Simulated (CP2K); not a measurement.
# SiSbH5 (SMILES [SiH3][SbH2]): PM6

Aim: the vertical electron affinity of SiSbH5 at PM6, from 2 runs. 

Program for the calculation: CP2K 2026.2.

1 further run of the same task is left out (it didn't finish).

## Step 1: Starting point

SiSbH5: 7 atoms, total charge 0, spin state singlet. As SMILES, `[SiH3][SbH2]`. Geometry: a GFN2-xTB relaxation, a rough one for these elements and not checked as a minimum.

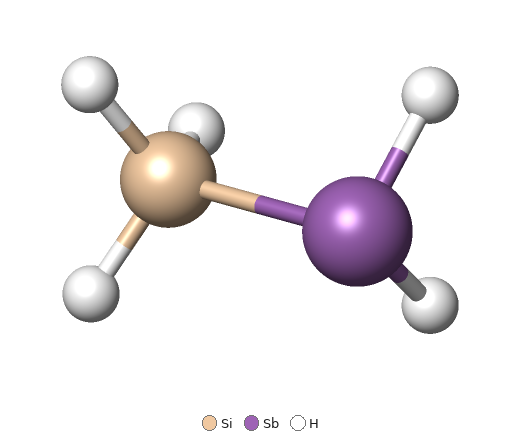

Viewed from a chosen angle; silicon light orange, antimony purple, hydrogen white.

## Step 2: Energy and forces at PM6

Input file mol.inp:

```
&GLOBAL
  PROJECT mol
  RUN_TYPE ENERGY_FORCE
  PRINT_LEVEL MEDIUM
&END GLOBAL

&FORCE_EVAL
  METHOD QUICKSTEP
  &DFT
    &QS
      METHOD PM6
      EPS_DEFAULT 1.0E-10
      &SE
        &COULOMB
          CUTOFF [angstrom] 50
          RC_RANGE [angstrom] 0
        &END COULOMB
        &EXCHANGE
          CUTOFF [angstrom] 50
          RC_RANGE [angstrom] 0
        &END EXCHANGE
      &END SE
    &END QS
    ! cluster boundary conditions
    &POISSON
      PERIODIC NONE
      POISSON_SOLVER ANALYTIC
    &END POISSON
    ! self-consistent field
    &SCF
      SCF_GUESS ATOMIC
      EPS_SCF 1.0E-06
      MAX_SCF 100
      &DIAGONALIZATION
        ALGORITHM STANDARD
      &END DIAGONALIZATION
      &MIXING
        METHOD DIRECT_P_MIXING
        ALPHA 0.4
      &END MIXING
    &END SCF
    &PRINT
      &MOMENTS
        PERIODIC F
        REFERENCE COM
        MAX_MOMENT 1
      &END MOMENTS
      &MO ON
        ENERGIES T
        OCCUPATION_NUMBERS T
        NDIGITS 6
        &EACH
          QS_SCF 0
        &END EACH
        ADD_LAST NUMERIC
      &END MO
      &HIRSHFELD OFF
      &END HIRSHFELD
    &END PRINT
  &END DFT
  ! structure
  &SUBSYS
    &CELL
      ABC 20 19.3 18.9
      PERIODIC NONE
    &END CELL
    &COORD
      UNIT bohr
      Si    -1.2061177    -0.9596596    -0.8150011
      Sb     2.1779094     0.2319639     2.3552413
      H     -3.5118859    -1.6333092     0.5505339
      H     -0.3822160    -3.2020842    -2.2033829
      H     -1.8829231     0.9616816    -2.6784789
      H      0.8374132     3.1058216     2.7647638
      H      3.9678201     1.4955859     0.0263239
    &END COORD
    &TOPOLOGY
      &CENTER_COORDINATES
      &END CENTER_COORDINATES
    &END TOPOLOGY
  &END SUBSYS
  &PRINT
    &FORCES ON
    &END FORCES
  &END PRINT
&END FORCE_EVAL
```

On the command line:

```console
$ OMP_NUM_THREADS=1 cp2k.psmp mol.inp > mol.out
```

Log:

```text
CP2K| version string:                                       CP2K version 2026.2
[...]
 GLOBAL| Method name                                                        CP2K
[...]
 GLOBAL| Run type                                                   ENERGY_FORCE
[...]
                             - Atoms:                                          7
[...]
                             - Spherical basis functions:                     23
[...]
 Number of electrons:                                                         14
[...]
     1 P_Mix/Diag. 0.40E+00    0.0     0.83102160        -6.8765614363 -6.88E+00
[...]
    18 DIIS/Diag.  0.19E-06    0.0     0.00000064        -9.8146420743 -5.36E-12
  *** SCF run converged in    18 steps ***
  Core-core repulsion energy [eV]:                            387.21101490609084
  Core Hamiltonian energy [eV]:                              -385.91371196918760
  Two-electron integral energy [eV]:                         -536.73459167238605
  Electronic energy [eV]:                                    -654.28100780538068
  Total energy [eV]:                                         -267.06999289928979
  Atomic reference energy [eV]:                               266.91939845726324
  Heat of formation [kcal/mol]:                                -3.47279060872007
[...]
 SE_DIPOLE| Moment [Debye]         -1.05414845      -1.27225699      -0.45906938
 SE_DIPOLE| Derivative [a.u.]       0.00000000       0.00000000       0.00000000
 ENERGY| Total FORCE_EVAL ( QS ) energy [hartree]             -9.814642074330346
 FORCES| Atomic forces [hartree/bohr]
 FORCES|   Atom     x               y               z               |f|
 FORCES|      1  8.98519283E-03 -3.06529792E-03  1.21048096E-02   1.53836328E-02
 FORCES|      2  1.88020542E-03  1.90084775E-03  1.00304062E-03   2.85560590E-03
 FORCES|      3 -1.60686630E-02 -4.26642966E-03  3.71286501E-03   1.70349558E-02
 FORCES|      4  9.53765050E-04 -1.27791017E-02 -1.11936015E-02   1.70150469E-02
 FORCES|      5 -4.26297086E-03  9.56073728E-03 -1.03014631E-02   1.46867546E-02
 FORCES|      6 -6.18849202E-03  9.69524095E-03  1.14728429E-02   1.62456534E-02
 FORCES|      7  1.47009625E-02 -1.04599672E-03 -6.79849355E-03   1.62305860E-02
 FORCES| Sum    -6.07153217E-17  1.38777878E-16 -8.32667268E-17
 FORCES| Total atomic force                                       1.72855424E-16
[...]
```

Run time: 0.26 s. Hardware: 1 thread of Arm Neoverse V1, shared host.

## Step 3: The doublet anion at the same level

Input file calc.inp:

```
&global
 project_name calc
 run_type ENERGY_FORCE
 print_level MEDIUM
&end global
&force_eval
 method QUICKSTEP
 &dft
  charge -1
  multiplicity 2
  uks T
  &qs
   method PM6
   eps_default 1.0E-10
   &se
    &coulomb
     cutoff [angstrom] 50
     rc_range [angstrom] 0
    &end coulomb
    &exchange
     cutoff [angstrom] 50
     rc_range [angstrom] 0
    &end exchange
   &end se
  &end qs
  &poisson
   periodic NONE
   poisson_solver ANALYTIC
  &end poisson
  &scf
   scf_guess ATOMIC
   eps_scf 1.0E-06
   max_scf 100
   &diagonalization
    algorithm STANDARD
   &end diagonalization
   &mixing
    method DIRECT_P_MIXING
    alpha 0.4
   &end mixing
  &end scf
  &print
   &moments
    periodic F
    reference COM
    max_moment 1
   &end moments
   &mo ON
    energies T
    occupation_numbers T
    ndigits 6
    &each
     qs_scf 0
    &end each
    add_last NUMERIC
   &end mo
   &hirshfeld OFF
   &end hirshfeld
  &end print
 &end dft
 &subsys
  &cell
   abc 20 19.3 18.9
   periodic NONE
  &end cell
  &coord
   UNIT bohr
   Si    -1.2061177    -0.9596596    -0.8150011
   Sb     2.1779094     0.2319639     2.3552413
   H     -3.5118859    -1.6333092     0.5505339
   H     -0.3822160    -3.2020842    -2.2033829
   H     -1.8829231     0.9616816    -2.6784789
   H      0.8374132     3.1058216     2.7647638
   H      3.9678201     1.4955859     0.0263239
  &end coord
  &topology
   &center_coordinates
   &end center_coordinates
  &end topology
 &end subsys
 &print
  &forces ON
  &end forces
 &end print
&end force_eval
```

On the command line:

```console
$ OMP_NUM_THREADS=1 cp2k.psmp calc.inp > calc.out
```

Log:

```text
CP2K| version string:                                       CP2K version 2026.2
[...]
 GLOBAL| Method name                                                        CP2K
[...]
 GLOBAL| Run type                                                   ENERGY_FORCE
[...]
                             - Atoms:                                          7
[...]
                             - Spherical basis functions:                     23
[...]
 Number of electrons:                                                          8
[...]
     1 P_Mix/Diag. 0.40E+00    0.0     0.50161014        -5.9050242610 -5.91E+00
[...]
    41 DIIS/Diag.  0.17E-06    0.0     0.00000085        -9.8070096428 -3.49E-12
  *** SCF run converged in    41 steps ***
  Core-core repulsion energy [eV]:                            387.21101490609084
  Core Hamiltonian energy [eV]:                              -409.33252235152389
  Two-electron integral energy [eV]:                         -489.48159286160842
  Electronic energy [eV]:                                    -654.07331878232799
  Total energy [eV]:                                         -266.86230387623726
  Atomic reference energy [eV]:                               266.91939845726324
  Heat of formation [kcal/mol]:                                 1.31663242100876
[...]
 SE_DIPOLE| Moment [Debye]         -4.28030202      -1.21721822      -4.17749882
 SE_DIPOLE| Derivative [a.u.]       0.00000000       0.00000000       0.00000000
 ENERGY| Total FORCE_EVAL ( QS ) energy [hartree]             -9.807009642838610
 FORCES| Atomic forces [hartree/bohr]
 FORCES|   Atom     x               y               z               |f|
 FORCES|      1  1.20873464E-02  1.26415859E-02  6.51508566E-03   1.86644041E-02
 FORCES|      2  1.75335799E-02 -6.11537969E-03  2.35365684E-02   2.99798990E-02
 FORCES|      3 -2.04808123E-02 -6.49623431E-03  4.99951065E-03   2.20603681E-02
 FORCES|      4  8.63852912E-04 -1.72440448E-02 -1.37625087E-02   2.20796279E-02
 FORCES|      5 -1.52518081E-02  5.05670935E-03 -2.01671773E-02   2.57857131E-02
 FORCES|      6 -9.83857031E-03  1.24790160E-02  1.03231023E-02   1.89496635E-02
 FORCES|      7  1.50864116E-02 -3.21652490E-04 -1.14445809E-02   1.89388940E-02
 FORCES| Sum     3.12250226E-17 -1.38777878E-16  3.46944695E-17
 FORCES| Total atomic force                                       1.46417238E-16
[...]
```

Run time: 0.32 s. Hardware: 1 thread of Arm Neoverse V1, shared host.

## Step 4: What came out

At PM6:

```
                                                 quantity          value
                             singlet SiSbH5: total energy    -9.81464 Eh
                            singlet SiSbH5: dipole moment         1.71 D
                              singlet SiSbH5: HOMO energy       -9.18 eV
singlet SiSbH5: heat of formation at this unrelaxed shape  -3.5 kcal/mol
                 singlet SiSbH5: largest force on an atom     0.876 eV/Å
                              doublet anion: total energy    -9.80701 Eh
        doublet anion: HOMO energy (highest over α and β)       -0.12 eV
 doublet anion: heat of formation at this unrelaxed shape   1.3 kcal/mol
                  doublet anion: largest force on an atom     1.542 eV/Å
        vertical electron affinity (to the doublet anion)      -0.208 eV
```

What this shows: The anion lies 0.21 eV (4.8 kcal/mol) above the neutral: the electron isn't bound at this level. The largest force (singlet SiSbH5) is 0.88 eV/Å: the shape isn't a stationary point for this species at this level.
